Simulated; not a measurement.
C$_{3}$H$_{4}$FGeNS (SMILES Fc1ncs[c]1[GeH3])

```
atom    x (Å)    y (Å)    z (Å)
   C  -1.7581  -0.3238  -0.8239
   C  -2.4425  -0.8157  -2.8154
   C  -1.1220   0.7189  -1.4538
   F  -1.6847  -0.5280   0.4779
  Ge  -0.0101   2.0941  -0.6624
   N  -2.4889  -1.1757  -1.5662
   S  -1.4958   0.5891  -3.1312
   H  -2.9547  -1.3454  -3.6216
   H   0.4549   3.0241  -1.7933
   H  -0.8294   2.8822   0.3700
   H   1.2014   1.4411   0.0190
```

Geometry: PBE0-D3(BJ)/def2-SVP.

All numbers below come from isolated molecule in a Gaussian basis; Kohn-Sham density functional theory, functional PBE0.

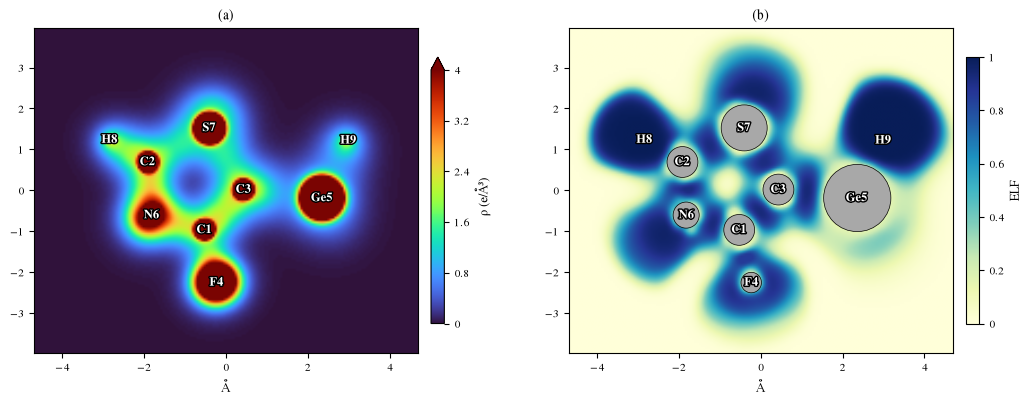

Figure 1. (a) total electron density; (b) electron localisation function on the plane of atoms C2, S7 and C3. Grey discs cover the atomic cores in the ELF map.

### What do the fields say about this system?

- The plane passes through C, F, Ge, N, S and H nuclei.
- C–N (1.30 Å): the density is about 2.6 e/Å³ at the midpoint; the ELF peaks at about 0.90 between the atoms: localised, covalent bonding.
- C–F (1.32 Å): the density is about 2.4 e/Å³ at the midpoint; the ELF peaks at about 0.85 between the atoms: a polar covalent bond.
- C–C (1.37 Å): ρ is about 2.1 e/Å³ halfway; the ELF peaks at about 0.95 between the atoms, as expected for localised, covalent bonding.
- C–S (1.72 Å): the density is about 1.5 e/Å³ at the midpoint; the ELF peaks at about 0.90 between the atoms (localised, covalent bonding).
- C–Ge (1.94 Å): ρ is about 0.87 e/Å³ halfway; the ELF peaks at about 0.95 in the valence shell of C, 0.7 Å from its nucleus, and is about 0.65 at the midpoint.
- The ELF also peaks beside F4, N6 and S7, away from the bonds: lone-pair regions.

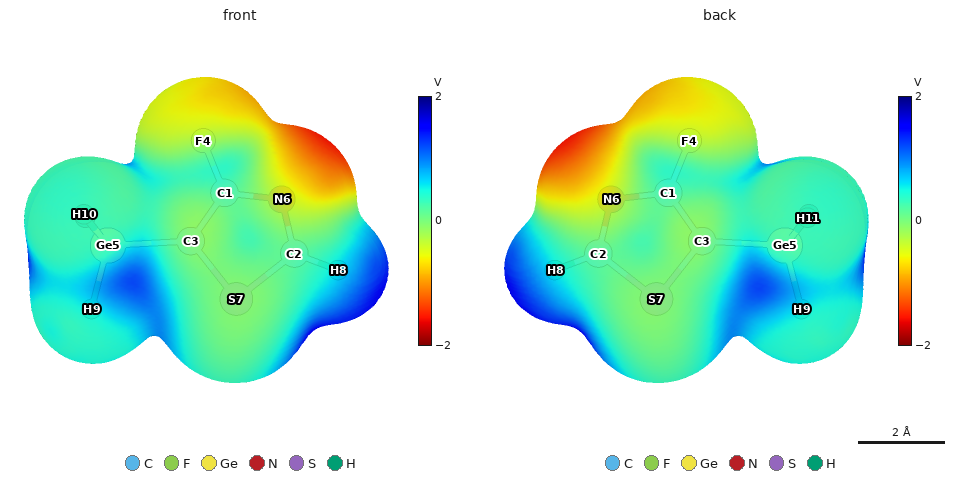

Figure 2. The molecular electrostatic potential painted on the density surface at 0.002 e/bohr³, seen from the front and from behind; red is negative and blue positive.

### Where is the surface potential most negative and most positive?

The most negative region (about −1.5 V) lies over N6, the most positive (about +1.5 V) over C2, S7 and H8. N6 is a likely acceptor of a hydrogen bond.

### What dipole moment does the calculation give?

Its dipole moment is 2.39 D.

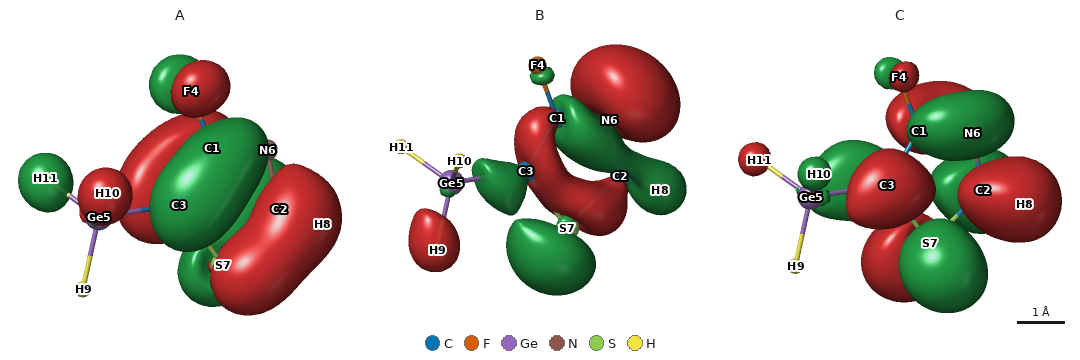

Figure 3. Three frontier orbitals at ±0.08 Å⁻³ᐟ² (green and red are the two phases), in no order.

### Order the three orbitals by energy and name them.

B is the HOMO−1 (−8.59 eV). It lies mainly on N6 (about 60 %), S7 (about 15 %), C2 (about 10 %) and C1 (about 5 %). A is the HOMO (−7.34 eV). Its weight (Hirshfeld) is mainly on C3 (about 25 %), C1 (about 20 %), C2 (about 20 %), S7 (about 15 %) and F4 (about 10 %). C is the LUMO (−1.33 eV). It lies mainly on C2 (about 30 %), S7 (about 25 %), C3 (about 15 %), N6 (about 15 %) and C1 (about 10 %).

### What is the HOMO–LUMO gap?

6.01 eV between the orbital energies.

Timing: the run behind this (11 atoms in its input) needed 22 s of wall time on 2 threads of Intel Xeon at 2.5 GHz (Skylake/Cascade Lake). Launch command: `dft run input.yaml --threads 2 --pin off --max-ram 5220MiB --events-out events.jsonl --progress --plain --runs-dir runs`. The host was shared, so the time is rough. The program was a development build.
